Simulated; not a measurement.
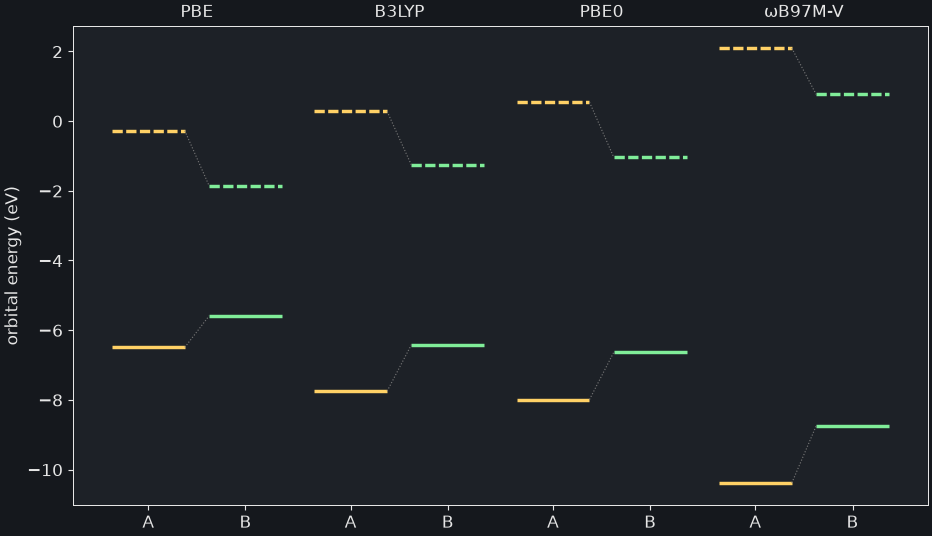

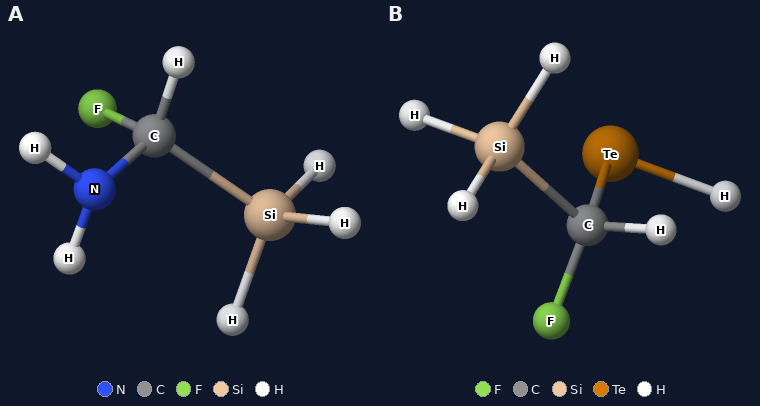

One change: A, CH₆FNSi (SMILES N[C@H](F)[SiH3]), becomes B, CH₅FSiTe (SMILES F[C@H]([SiH3])[TeH]). NH₂ on C is replaced by TeH. HOMO (solid) and LUMO (dashed) computed in def2-TZVPP at PBE0-D4/def2-TZVP geometries, both minima by their frequencies, gas phase. Empty levels above zero depend strongly on the basis.

What does the change do to HOMO and LUMO?

Answer. PBE: the HOMO rises by 0.90 eV, the LUMO falls by 1.58 eV, and the separation goes from 6.22 to 3.74 eV. B3LYP: the HOMO rises by 1.33 eV, the LUMO falls by 1.54 eV, and the separation goes from 8.03 to 5.15 eV. PBE0: the HOMO rises by 1.36 eV, the LUMO falls by 1.58 eV, and the separation goes from 8.54 to 5.60 eV. ωB97M-V: the HOMO rises by 1.63 eV, the LUMO falls by 1.32 eV, and the separation goes from 12.48 to 9.52 eV.

Do the functionals agree on the effect?

Answer. They agree on the direction for both levels; the HOMO shift lies between 0.90 and 1.63 eV and the LUMO shift between −1.58 and −1.32 eV, while the separations themselves differ by up to 6.3 eV between functionals.

Note: core potentials past krypton; spin-orbit coupling is left out, and with Te it can shift these values.
